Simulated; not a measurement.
# Scatterers in a linear Cu chain

Wanted: T(E), conductance and thermopower of the chain with each of a few defects.

Program: an electronic-structure code. Level of theory: DFT PBE, plane waves, PAW; relaxation of a chain's period, in the first sound run; inputs show where later runs differ. Results are calculated unless marked as measured.

### Step 1. Starting point

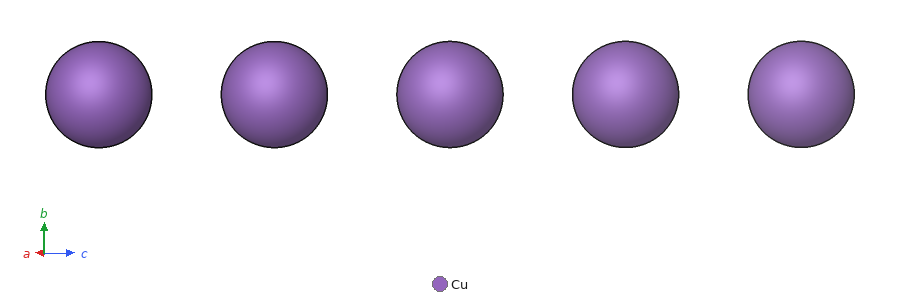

The cell as given, from the side, with the c axis across the page (copper purple). 1×1×4 cells are drawn. Some periodic images of atoms are drawn too.

The cell holds 1 atom: 1 Cu. Its edges and angles: a = 7.500 Å, b = 7.500 Å, c = 2.455 Å, α = 90.0°, β = 90.0°, γ = 90.0°. Vacuum lies along a and b. The structure's axis is c.

### Step 2. The relaxed wire

Band widths follow the bond lengths, so the chain is relaxed first. The atoms and the third cell vector are free; the box across stays fixed as vacuum. Moments are seeded so that a magnetic state can form if it lies lower. A Fermi-Dirac smearing is set since the result may be a metal. The pressure printed is a third of the stress's trace over the whole box, vacuum included; only the stress along the axis is relaxed.

The input, input.yaml:

```yaml
crystal:
  lattice:
    - [7.5, 0.0, 0.0]
    - [0.0, 7.5, 0.0]
    - [0.0, 0.0, 2.4552]
  atoms:
    - { symbol: Cu, position: [0.5, 0.5, 0.0], spin: 0.5 }
magnetization:
  spin_polarized: true
kpoints:
  mp_grid: { grid: [1, 1, 33] }
scf:
  occupations: { method: fermi_dirac, width: 0.05 }
hamiltonian:
  xc: pbe
relax:
  cell: { fix: [a, b, alpha, beta, gamma] }
  max_steps: 60
```

Launch:

```
dft run input.yaml --threads 4 --pin off --max-ram 8192MiB --backend cpu --events-out ev --progress --plain --runs-dir out
```

Numbers of over 12 decimals in the logs are rounded to 6 here.

The program printed:

```text
Engine: dft, aarch64-unknown-linux-gnu
Pseudopotentials: kind: paw
Pseudopotential: Cu, paw, valence charge 19, recommended cutoff 420 eV (normal), Cu.paw
Functional definition: PBE
  parameter kappa = 0.804
  parameter beta = 0.066725
  exchange = pbe_x(kappa = kappa, mu = beta*pi^2/3)
  correlation = pbe_c(beta = beta)
Crystal: 1 atoms, lattice volume = 138.105 Å³
Basis set: ecut = 420 eV, 2681 PW (Γ), exchange–correlation on 108×108×36 points (8 copies of the dense FFT grid, shifted against one another)
Bands: 14, of which v1, the nominal top of the filled ones, is band 10 counted from 1 (9 counted from 0)
Symmetry: 16 space group operations
Space group: P4/mmm (ITA 123), of the structure as read, at distance tolerance 5.2e-5 Å
Magnetic group: BNS 123.339 (UNI 999), of the structure as read, at distance tolerance 5.2e-5 Å
k-points: 17 of 33
Non-local potential: Cu, projectors of the file, l = 0: 3, l = 1: 2, l = 2: 3, l = 3: 1
PAW form: soft (Blöchl's): semilocal exchange-correlation on the pseudo side does not see the compensation charge
PAW one-centre angular grid: Cu, 590 points (default); XC on 64 Gauss nodes
Initial density: superposition of atomic densities (neutral atoms: chi_scale 0, normalization atom)
Starting moments: Σ|m| = 0.5 μB on 1 of 1 site
Initial wavefunctions: pseudopotential atomic-orbital guess
Functional: x = pbe(κ = 0.804, μ = 0.219515), c = pbe(β = 0.066725)
SCF iter   1: F=—  HF=-6623.284115 eV  |F-HF|=—  |Δ(HF+E_count)|=         —  Δρ=2.79e-2 (↑2.79e-2 ↓1.60e-2)  dr2=1.61e0  dr2_m=6.60e-2  M=0.288 μB ∫|m|=0.318 μB  β_m=0.30  ethr=3.10e-3  ⟨swp⟩=4.9  Hψ=2681  notcnv=0
preconditioner: auto → LDOS  [metal: Δε(μ)=0.035 eV  Ē_g=5.964 eV  σ=0.050 eV  W_gap=0.17  n_scr=20 (ndim 8)  ℏωp=10.5 eV  f_vac=0.741  D(μ)=2.49/eV (n_scr^D=12)]
spin=Collinear: LDOS preconditioning applied to the charge; magnetization (m = ρ↑ − ρ↓) channel mixes plain (no charge-response kernel on spin).
SCF iter   2: F=—  HF=-6623.107947 eV  |F-HF|=—  |Δ(HF+E_count)|=   1.76e-1  Δρ=1.58e-2 (↑1.58e-2 ↓7.00e-3)  dr2=1.21e-1  dr2_m=1.52e-1  M=0.153 μB ∫|m|=0.179 μB  β_m=0.30  ethr=3.10e-3  ⟨swp⟩=2.2  Hψ=1064  notcnv=0  defer=6
SCF iter   3: F=—  HF=-6623.110921 eV  |F-HF|=—  |Δ(HF+E_count)|=   2.97e-3  Δρ=1.20e-2 (↑1.20e-2 ↓5.46e-3)  dr2=6.50e-2  dr2_m=9.14e-2  M=0.143 μB ∫|m|=0.160 μB  β_m=0.30  ethr=6.35e-4  ⟨swp⟩=1.0  Hψ=470  notcnv=0  defer=6
SCF iter   4: F=—  HF=-6623.115984 eV  |F-HF|=—  |Δ(HF+E_count)|=   5.06e-3  Δρ=8.48e-3 (↑7.76e-3 ↓8.48e-3)  dr2=2.35e-3  dr2_m=8.29e-2  M=0.103 μB ∫|m|=0.112 μB  β_m=0.30  ethr=3.42e-4  ⟨swp⟩=2.0  Hψ=612  notcnv=0  defer=6
SCF iter   5: F=—  HF=-6623.129219 eV  |F-HF|=—  |Δ(HF+E_count)|=   1.32e-2  Δρ=6.92e-3 (↑6.05e-3 ↓6.92e-3)  dr2=7.07e-4  dr2_m=5.32e-2  M=0.085 μB ∫|m|=0.095 μB  β_m=0.30  ethr=1.24e-5  ⟨swp⟩=2.0  Hψ=804  notcnv=0  defer=6
SCF iter   6: F=—  HF=-6623.132489 eV  |F-HF|=—  |Δ(HF+E_count)|=   3.27e-3  Δρ=5.75e-3 (↑4.52e-3 ↓5.75e-3)  dr2=1.50e-3  dr2_m=3.33e-2  M=0.073 μB ∫|m|=0.082 μB  β_m=0.30  ethr=3.72e-6  ⟨swp⟩=2.4  Hψ=751  notcnv=0  defer=6
SCF iter   7: F=—  HF=-6623.134504 eV  |F-HF|=—  |Δ(HF+E_count)|=   2.01e-3  Δρ=4.21e-3 (↑4.21e-3 ↓2.30e-3)  dr2=3.55e-3  dr2_m=1.33e-2  M=0.084 μB ∫|m|=0.090 μB  β_m=0.30  ethr=3.72e-6  ⟨swp⟩=2.5  Hψ=872  notcnv=0  defer=6
SCF iter   8: F=—  HF=-6623.135038 eV  |F-HF|=—  |Δ(HF+E_count)|=   5.34e-4  Δρ=3.50e-3 (↑2.84e-3 ↓3.50e-3)  dr2=4.23e-4  dr2_m=1.27e-2  M=0.063 μB ∫|m|=0.071 μB  β_m=0.30  ethr=3.72e-6  ⟨swp⟩=2.0  Hψ=770  notcnv=0  defer=6
SCF iter   9: F=—  HF=-6623.135699 eV  |F-HF|=—  |Δ(HF+E_count)|=   6.61e-4  Δρ=2.70e-3 (↑2.25e-3 ↓2.70e-3)  dr2=1.95e-4  dr2_m=7.78e-3  M=0.058 μB ∫|m|=0.065 μB  β_m=0.30  ethr=2.23e-6  ⟨swp⟩=1.5  Hψ=593  notcnv=0  defer=6
Mixer restart at iter 9: flushing history
spin-set hold released at iteration 9 (site moments contracting): the magnetisation degrees of freedom join the quasi-Newton model from the next iteration; the mixer history was flushed
SCF iter  10: F=—  HF=-6623.136122 eV  |F-HF|=—  |Δ(HF+E_count)|=   4.23e-4  Δρ=2.16e-3 (↑1.82e-3 ↓2.16e-3)  dr2=1.30e-4  dr2_m=5.00e-3  M=0.053 μB ∫|m|=0.060 μB  β_m=0.53  ethr=1.03e-6  ⟨swp⟩=1.9  Hψ=649  notcnv=0  defer=6
SCF iter  11: F=—  HF=-6623.136974 eV  |F-HF|=—  |Δ(HF+E_count)|=   8.52e-4  Δρ=9.40e-4 (↑4.63e-4 ↓9.40e-4)  dr2=2.26e-4  dr2_m=6.21e-4  M=0.030 μB ∫|m|=0.034 μB  β_m=0.58  ethr=6.82e-7  ⟨swp⟩=2.1  Hψ=873  notcnv=0  defer=6
SCF iter  12: F=—  HF=-6623.137062 eV  |F-HF|=—  |Δ(HF+E_count)|=   8.74e-5  Δρ=3.59e-4 (↑3.59e-4 ↓2.49e-4)  dr2=1.13e-5  dr2_m=1.15e-4  M=0.021 μB ∫|m|=0.023 μB  β_m=0.76  ethr=6.82e-7  ⟨swp⟩=1.6  Hψ=593  notcnv=0  defer=6
SCF iter  13: F=—  HF=-6623.137137 eV  |F-HF|=—  |Δ(HF+E_count)|=   7.49e-5  Δρ=1.85e-4 (↑1.85e-4 ↓1.47e-4)  dr2=1.26e-6  dr2_m=3.48e-5  M=0.013 μB ∫|m|=0.014 μB  β_m=0.88  ethr=5.94e-8  ⟨swp⟩=2.0  Hψ=878  notcnv=0  defer=6
SCF iter  14: F=—  HF=-6623.137161 eV  |F-HF|=—  |Δ(HF+E_count)|=   2.39e-5  Δρ=1.69e-4 (↑1.69e-4 ↓8.82e-5)  dr2=5.78e-5  dr2_m=2.18e-6  M=0.004 μB ∫|m|=0.004 μB  β_m=0.88  ethr=6.65e-9  ⟨swp⟩=2.6  Hψ=990  notcnv=0  defer=6
SCF iter  15: F=—  HF=-6623.137155 eV  |F-HF|=—  |Δ(HF+E_count)|=   5.93e-6  Δρ=4.66e-5 (↑4.66e-5 ↓1.70e-5)  dr2=9.21e-7  dr2_m=1.27e-6  M=0.002 μB ∫|m|=0.002 μB  β_m=0.94  ethr=6.65e-9  ⟨swp⟩=2.0  Hψ=821  notcnv=0  defer=6
SCF iter  16: F=—  HF=-6623.137155 eV  |F-HF|=—  |Δ(HF+E_count)|=   6.28e-7  Δρ=1.03e-5 (↑1.03e-5 ↓3.99e-6)  dr2=4.06e-8  dr2_m=6.36e-8  M=0.000 μB ∫|m|=0.001 μB  β_m=0.92  ethr=5.26e-10  ⟨swp⟩=2.8  Hψ=1640  notcnv=0
SCF iter  17: F=—  HF=-6623.137155 eV  |F-HF|=—  |Δ(HF+E_count)|=   3.35e-8  Δρ=1.72e-6 (↑1.72e-6 ↓7.24e-7)  dr2=5.08e-9  dr2_m=3.95e-10  M=0.000 μB ∫|m|=0.000 μB  β_m=0.96  ethr=2.14e-10  ⟨swp⟩=3.1  Hψ=1274  notcnv=0
SCF iter  18: F=—  HF=-6623.137155 eV  |F-HF|=—  |Δ(HF+E_count)|=  3.87e-10  Δρ=3.68e-7 (↑8.40e-8 ↓3.68e-7)  dr2=1.61e-10  dr2_m=3.03e-11  M=-0.000 μB ∫|m|=0.000 μB  β_m=0.98  ethr=2.68e-11  ⟨swp⟩=2.5  Hψ=1000  notcnv=0
SCF iter  19: F=-6623.137155 eV  HF=-6623.137155 eV  |F-HF|=5.46e-12  |Δ(HF+E_count)|=  1.64e-11  Δρ=1.75e-8 (↑1.54e-8 ↓1.75e-8)  dr2=7.06e-13  dr2_m=8.46e-14  M=0.000 μB ∫|m|=0.000 μB  ethr=1.00e-12  ⟨swp⟩=2.0  Hψ=916  notcnv=0
[...]
SCF iter  11: F=-6623.189093 eV  HF=-6623.189093 eV  |F-HF|=5.46e-12  |Δ(HF+E_count)|=   5.13e-8  Δρ=1.82e-6 (↑1.82e-6 ↓1.63e-6)  dr2=3.17e-10  dr2_m=3.48e-9  M=0.000 μB ∫|m|=0.000 μB  β_m=0.85  ethr=1.75e-11  ⟨swp⟩=2.1  Hψ=1753  notcnv=0
iter 12 did not close the SCF: its close was put off for a magnetic moment that had not settled (scf_convergence_deferred on its scf_iter line)
SCF iter  12: F=-6623.189093 eV  HF=-6623.189093 eV  |F-HF|=9.09e-13  |Δ(HF+E_count)|=   6.10e-9  Δρ=2.72e-7 (↑2.72e-7 ↓2.20e-7)  dr2=1.03e-11  dr2_m=6.98e-11  M=0.000 μB ∫|m|=0.000 μB  β_m=0.93  ethr=1.67e-12  ⟨swp⟩=1.5  Hψ=1626  notcnv=0
SCF iter  13: F=-6623.189093 eV  HF=-6623.189093 eV  |F-HF|=3.64e-12  |Δ(HF+E_count)|=  1.27e-10  Δρ=2.43e-8 (↑2.43e-8 ↓1.96e-8)  dr2=1.85e-13  dr2_m=5.15e-13  M=0.000 μB ∫|m|=0.000 μB  ethr=1.00e-12  ⟨swp⟩=1.6  Hψ=1436  notcnv=0
the starting moments were not kept: the SCF closed with an absolute magnetisation of 5.6e-6 μB, where they sum to 0.5 μB in size (1 site). That is at most 0.1 of that sum. Measured as dr2_m measures the in/out step, that magnetisation stands 8.5e-11 eV from none, at or under the dr2_threshold of 1.0e-7 eV: it is no larger than a step whose dr2_m would equal this threshold.
SCF 3 converged in 13 iterations: F = -6623.189093 eV  dr2 = 1.85e-13
relax step   3: F+E_penalty+E_count = -6623.18909343 eV  Δ(F+E_penalty+E_count) = -2.382e-2 eV  max|allowed force component| = 0.000e0 eV/Å  Δτ_max = 0.0000 Å  P = +0.039 GPa  Ω = 128.430 Å³  energy of the carried Pulay correction = +8.655e-4 eV  fix = [a, b, alpha, beta, gamma]  reactions: a -0.105, b -0.105 GPa  (13 SCF iters, dr2 threshold 1.00e-7 eV, accepted)
[...]
relax step   4: F+E_penalty+E_count = -6623.19009285 eV  Δ(F+E_penalty+E_count) = -9.994e-4 eV  max|allowed force component| = 0.000e0 eV/Å  Δτ_max = 0.0000 Å  P = -0.069 GPa  Ω = 129.518 Å³  energy of the carried Pulay correction = +7.664e-4 eV  fix = [a, b, alpha, beta, gamma]  reactions: a -0.105, b -0.105 GPa  (11 SCF iters, dr2 threshold 1.00e-7 eV, accepted)
Basis set: ecut = 420 eV, 2527 PW (Γ), exchange–correlation on 108×108×32 points (8 copies of the dense FFT grid, shifted against one another)
Initial wavefunctions: pseudopotential atomic-orbital guess (no wavefunctions were taken with the density)
iter 1 solved again at ethr=1.88e-7 eV; its pass at ethr=3.10e-3 eV (dr2=3.57e-5 eV) is discarded
SCF iter   1: F=—  HF=-6623.189225 eV  |F-HF|=—  |Δ(HF+E_count)|=         —  Δρ=4.41e-5 (↑4.41e-5 ↓4.41e-5)  dr2=1.60e-6  dr2_m=1.23e-12  M=0.000 μB ∫|m|=0.000 μB  β_m=0.30  ethr=1.88e-7  ⟨swp⟩=3.1  Hψ=4012  notcnv=0
preconditioner: auto → Resta (q_TF=auto, 1.981 Å⁻¹)  ε∞=3.4  [insulator: Δε(μ)=0.126 eV  Ē_g=6.977 eV  σ=0.050 eV  W_gap=0.55  n_scr=20 (ndim 8)  ℏωp=10.8 eV  f_vac=0.754  D(μ)=1.69/eV (n_scr^D=8)  ε∞_Penn≈3.4  vacuum switching on, ρ_ref=3.5e-3 e/Å³]
spin=Collinear: Resta preconditioning applied to the charge; magnetization (m = ρ↑ − ρ↓) channel mixes plain (no charge-response kernel on spin).
SCF iter   2: F=—  HF=-6623.189230 eV  |F-HF|=—  |Δ(HF+E_count)|=   4.34e-6  Δρ=5.99e-5 (↑5.99e-5 ↓5.99e-5)  dr2=9.88e-6  dr2_m=1.09e-12  M=0.000 μB ∫|m|=0.000 μB  β_m=0.30  ethr=8.41e-9  ⟨swp⟩=2.0  Hψ=758  notcnv=0
SCF iter   3: F=—  HF=-6623.189230 eV  |F-HF|=—  |Δ(HF+E_count)|=   6.47e-7  Δρ=2.41e-5 (↑2.41e-5 ↓2.41e-5)  dr2=3.98e-7  dr2_m=1.18e-12  M=0.000 μB ∫|m|=0.000 μB  β_m=0.21  ethr=8.41e-9  ⟨swp⟩=2.0  Hψ=666  notcnv=0
SCF iter   4: F=—  HF=-6623.189231 eV  |F-HF|=—  |Δ(HF+E_count)|=   5.91e-7  Δρ=1.16e-5 (↑1.16e-5 ↓1.16e-5)  dr2=9.41e-8  dr2_m=1.05e-12  M=0.000 μB ∫|m|=0.000 μB  β_m=0.68  ethr=2.10e-9  ⟨swp⟩=2.6  Hψ=764  notcnv=0
SCF iter   5: F=—  HF=-6623.189231 eV  |F-HF|=—  |Δ(HF+E_count)|=   2.32e-7  Δρ=3.54e-6 (↑3.49e-6 ↓3.54e-6)  dr2=3.52e-8  dr2_m=1.02e-12  M=0.000 μB ∫|m|=0.000 μB  β_m=0.84  ethr=4.95e-10  ⟨swp⟩=2.2  Hψ=776  notcnv=0
SCF iter   6: F=—  HF=-6623.189231 eV  |F-HF|=—  |Δ(HF+E_count)|=   4.66e-9  Δρ=3.69e-7 (↑3.69e-7 ↓3.25e-7)  dr2=3.01e-10  dr2_m=8.10e-13  M=0.000 μB ∫|m|=0.000 μB  β_m=0.86  ethr=1.85e-10  ⟨swp⟩=2.5  Hψ=672  notcnv=0
SCF iter   7: F=—  HF=-6623.189231 eV  |F-HF|=—  |Δ(HF+E_count)|=   6.44e-8  Δρ=1.11e-7 (↑1.11e-7 ↓6.63e-8)  dr2=2.12e-11  dr2_m=6.98e-13  M=0.000 μB ∫|m|=0.000 μB  β_m=0.93  ethr=1.59e-12  ⟨swp⟩=2.0  Hψ=578  notcnv=0
SCF iter   8: F=-6623.189231 eV  HF=-6623.189231 eV  |F-HF|=3.64e-12  |Δ(HF+E_count)|=  9.09e-13  Δρ=3.19e-8 (↑1.23e-8 ↓3.19e-8)  dr2=4.05e-13  dr2_m=5.69e-13  M=0.000 μB ∫|m|=0.000 μB  ethr=1.00e-12  ⟨swp⟩=4.2  Hψ=1562  notcnv=0
the starting moments were not kept: the SCF closed with an absolute magnetisation of 4.5e-6 μB, where they sum to 0.5 μB in size (1 site). That is at most 0.1 of that sum.
SCF 5 converged in 8 iterations: F = -6623.189231 eV  dr2 = 4.05e-13
relax step   5: F+E_penalty+E_count = -6623.18923095 eV  Δ(F+E_penalty+E_count) = +8.619e-4 eV  max|allowed force component| = 0.000e0 eV/Å  Δτ_max = 0.0000 Å  P = -0.068 GPa  Ω = 129.518 Å³  fix = [a, b, alpha, beta, gamma]  reactions: a -0.103, b -0.103 GPa  stress off target by 1.80e-3 GPa on what of the cell is left free  SCF on the basis re-selected at this cell (its energy is not comparable with the rows above)  (8 SCF iters)
basis re-selected at this cell: Δ(F+E_penalty+E_count) = +8.619e-4 eV, ΔP = +0.001 GPa vs the last step (what re-selecting the basis moved, of the pressure what is left beyond the Pulay correction that the steps carried, after the strain that the cell walked since its last selection, with what the two solves' SCF thresholds leave and, on support functions, any second-order correction that the steps lacked; it is no measure of the basis error at this ecutwfc). The dense FFT grid was sized anew with the basis: this SCF ran on 54×54×16 points, the steps before it on 54×54×18, so part of this shift can come from that change (see relax.cell in the input reference). [rest of the remark cut]
SCF converged after 8 iterations
Magnetization: 0.0000 μB (9.5000 up, 9.5000 down)
Absolute magnetization: 0.0000 μB (∫|ρ↑−ρ↓|, with the PAW one-centre terms)
Spin contamination: 0.0000 ħ² per cell (⟨S²⟩ above its minimum at these occupations)
Per-site moments (μB) at R_I (Å): [(4.34044744336076e-6, 0.949796)]
Free energy (F): -6623.189231 eV
Harris-Foulkes:  -6623.189231 eV  (|F-HF|=3.64e-12)
Internal energy: -6623.174090 eV  (E = F + TS)
E sigma→0 (E₀):  -6623.181661 eV
Entropy (-TS):   -0.015141 eV (-15.141 meV/atom)
Fermi energy:    -3.260736 eV
--- Per-component energies (eV) ---
  E_band       = -701.859520
  E_kinetic    = 300.085051
  E_local      = -9200.138428  (includes V_loc(G=0)·N_el)
  E_nonlocal   = 401.133049
  E_hartree    = 4189.371772
  E_xc         = -85.896942
  E_vxc        = -110.450813  (∫ρ·V_xc dr)
  E_paw        = -1673.318171  (= ΣΔE_a)
  E_vpaw       = -471.232125  (= ΣTr[D̂ρ^β])
  E_aug_tail   = 0.000271  (compensation charges beyond the density's cutoff)
  E_ewald      = -554.410693
  E_smearing   = -0.015141  (= −TS)
  E_closure    = -0.000000  (closes the sum)
  Σ components = -6623.189231   (vs F -6623.189231, Δ=0.00e0)
--- Forces (eV/Å), atoms counted from 1 ---
  atom   1  Cu     0.00000000     0.00000000     0.00000000
  max |Σ_I F_I| component: 2.27e-28 eV/Å
--- Stress (GPa, compression-positive) ---
       -0.103188       0.000000       0.000000
        0.000000      -0.103188       0.000000
        0.000000       0.000000       0.001800
  P = ⅓ Tr σ = -0.0682 GPa (-0.682 kbar)
--- Relaxed structure (4 steps of the walk, 4 accepted, 1 SCFs on fresh bases) ---
  F+E_penalty+E_count = -6623.18923095 eV   max|allowed force component| = 0.000e0 eV/Å   (the final SCF, on the basis selected at the relaxed cell)
  cell:  # Å, volume = 129.5176 Å³
    - [7.5, 0.0, 0.0]
    - [0.0, 7.5, 0.0]
    - [0.0, 0.0, 2.302535]
  atoms:
    - { symbol: Cu, position: [0.5, 0.5, 0.0] }
```

It took 9.2 s on 4 threads of Arm Neoverse V1, shared host; peak memory 0.38 GiB.

The steps of the relaxation:

| step | energy less that of the first step (eV) | largest force component (eV/Å) | pressure (GPa) | volume (Å³) |
| --- | --- | --- | --- | --- |
| 1 | 0.0000 | 0.0000 | -0.65 | 138.10 |
| 2 | -0.0281 | 0.0000 | -0.50 | 135.16 |
| 3 | -0.0519 | 0.0000 | 0.04 | 128.43 |
| 4 | -0.0529 | 0.0000 | -0.07 | 129.52 |
| 5* | -0.0521 | 0.0000 | -0.07 | 129.52 |

Relaxation steps marked * repeat the geometry before them on a plane-wave basis chosen anew for their cell, so energy and pressure can jump there.

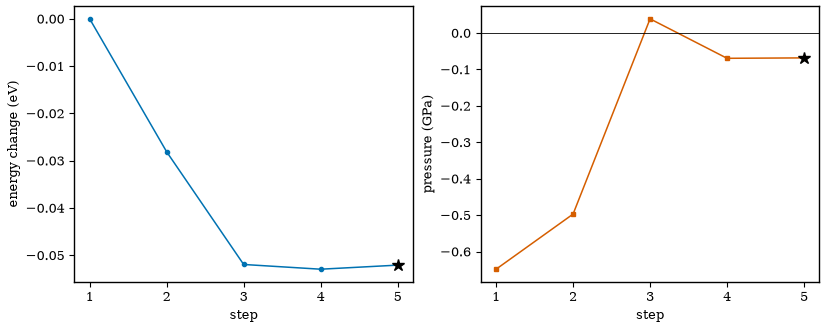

Energy and pressure along the relaxation. Stars mark steps on a basis chosen anew.

| cell as run | before | after | change |
| --- | --- | --- | --- |
| c (Å) | 2.455 | 2.303 | -6.2 % |

Final coordinates:

```xyz
1
Lattice="7.5000 0.0000 0.0000 0.0000 7.5000 0.0000 0.0000 0.0000 2.3025" Properties=species:S:1:pos:R:3
Cu    3.7500    3.7500    0.0000
```

Numbers from this step:

| Item | Value |
| --- | --- |
| energy at zero smearing | -6623.1817 eV |
| cell length along the wire | 2.303 Å |

The cell's length comes to 2.303 Å with no moment.

[end of part 1 of 5]

[Logs are printed without paths, hosts, clocks, repeated set-up lines and the standing remarks that a program may print on its own settings, such as how far it seeks lower states.]

[Hosts, paths, dates, database ids (printed as entryN), source tags and the programs' standing remarks are cut or masked in the printed files.]
